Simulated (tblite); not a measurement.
Frequency calculation of C₈H₁₆OSi

The run: frequency calculation of C₈H₁₆OSi. Method and program: GFN2-xTB harmonic vibrations, gas phase (tblite 0.8.0).

It belongs to a series of runs on one base structure; here: H on Si replaced by cPent.

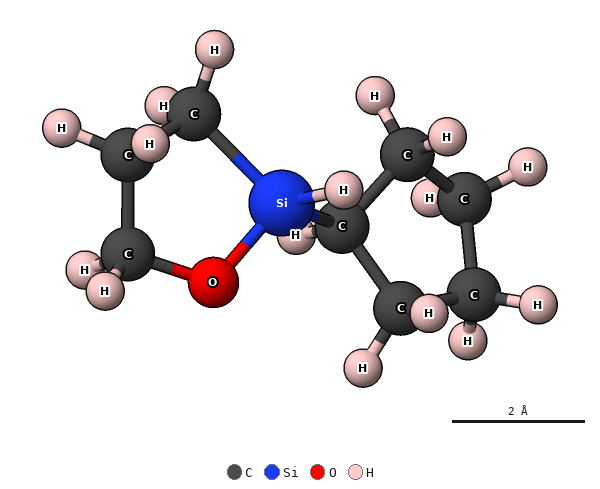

*The structure as given in the input (ball-and-stick view, seen at a tilt).*

**Input file**
```
{"job": {"kind": "ir", "xc": "GFN2-xTB", "basis": "xTB"}, "charge": 0, "multiplicity": 1}
C     -3.033267    -0.782999     0.487241
C     -3.157213     0.250269    -0.643084
C     -1.720083     0.705269    -0.960484
C     -0.799220    -0.232959    -0.173714
Si     0.872333     0.547799     0.231806
C      2.226400    -0.561343     0.979201
C      3.455286     0.044130     0.308300
C      3.048561     0.424398    -1.115872
O      1.721223     0.893985    -1.125052
C     -1.635406    -0.559645     1.060456
H     -3.814633    -0.669154     1.238001
H     -3.101862    -1.793245     0.080437
H     -3.762239     1.098797    -0.323977
H     -3.639995    -0.186012    -1.517328
H     -1.572771     1.731486    -0.624288
H     -1.502085     0.675028    -2.026186
H     -0.679477    -1.154972    -0.751747
H      0.703015     1.775611     1.023485
H      2.319215    -0.535162     2.060438
H      2.109534    -1.604230     0.684395
H      3.737322     0.952324     0.842726
H      4.312193    -0.629775     0.296302
H      3.103134    -0.446462    -1.778717
H      3.690482     1.210601    -1.522621
H     -1.261088    -1.425556     1.604246
H     -1.640405     0.294432     1.738999
```

The first line tells a small driver script what to run in tblite; the rest is the geometry in Å.

Run on 1 CPU thread, shared host.

Launch command:
```bash
OMP_NUM_THREADS=1 python <driver script> task.json out
```

**Log**
```
mode    cm-1     km/mol
  1      10.1      0.01
  2      30.4      0.21
  3      69.5      1.21
  4      82.3      0.08
  5     150.6      3.26
  6     202.8      6.74
  7     221.3      4.61
  8     240.1      1.55
  9     284.2      2.77
 10     434.7     10.08
 11     499.5     21.40
 12     564.6      3.55
 13     612.5      5.99
 14     618.0     72.26
 15     719.0     86.76
 16     726.8    119.16
 17     769.2     19.63
 18     801.6     71.48
 19     808.2    109.97
 20     828.1     67.58
 21     869.2     13.71
 22     881.8      9.71
 23     944.8     18.43
 24     952.1      2.39
 25     968.1      6.86
 26     986.7      8.40
 27     996.2      3.75
 28    1008.3      1.22
 29    1028.2     12.14
 30    1050.6     91.90
 31    1107.5    126.09
 32    1109.2      2.78
 33    1125.4      1.50
 34    1144.2      4.22
 35    1152.6     16.34
 36    1165.7      6.81
 37    1185.2      1.26
 38    1198.6      3.85
 39    1221.2      1.63
 40    1235.7      0.22
 41    1250.8      6.37
 42    1261.0      1.54
 43    1262.0      3.20
 44    1307.3      0.26
 45    1314.4      1.50
 46    1316.8      4.28
 47    1327.8      0.10
 48    1328.5      3.51
 49    1334.0      7.74
 50    1477.3      1.43
 51    1485.4      1.50
 52    1486.3      0.02
 53    1495.8      0.04
 54    1496.7      0.56
 55    1500.3      0.19
 56    1515.0      0.16
 57    2208.3    300.15
 58    2910.5     38.33
 59    2925.2     36.68
 60    2948.6     52.73
 61    2970.0      0.47
 62    2977.7     17.91
 63    2979.9      4.96
 64    2985.2     11.74
 65    2990.8     71.00
 66    2992.4     51.28
 67    2997.7     33.69
 68    2999.5    155.37
 69    3005.9     93.12
 70    3008.5     58.52
 71    3017.6     47.58
 72    3037.2     36.76
```

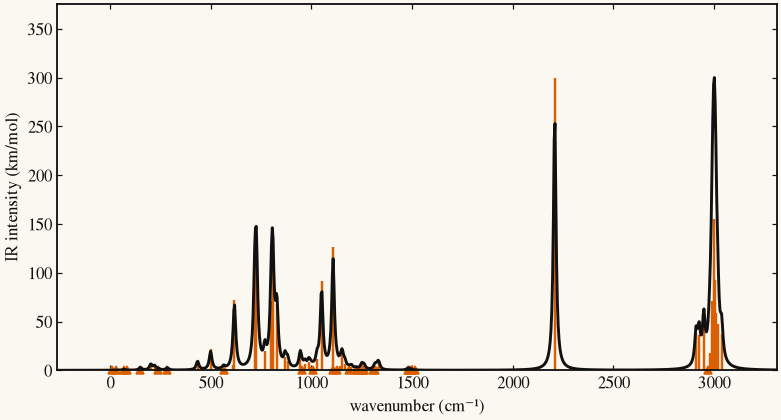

*Harmonic infrared spectrum, unscaled: sticks (degenerate modes added up, dark ones marked on the axis) with a Lorentzian envelope of 16 cm⁻¹ full width, scaled to the tallest stick.*

72 modes from 10 to 3037 cm⁻¹, none imaginary. The strongest line is at 2208 cm⁻¹ (300 km/mol).

**Summary**

- outcome: converged
- total energy: −847.3599 eV
- zero-point energy: 141.6980 kcal/mol
- wall time: 1.5 s
- peak memory: 0.18 GiB

Hardware used: one thread of Arm Neoverse V1. The machine was shared with other jobs.
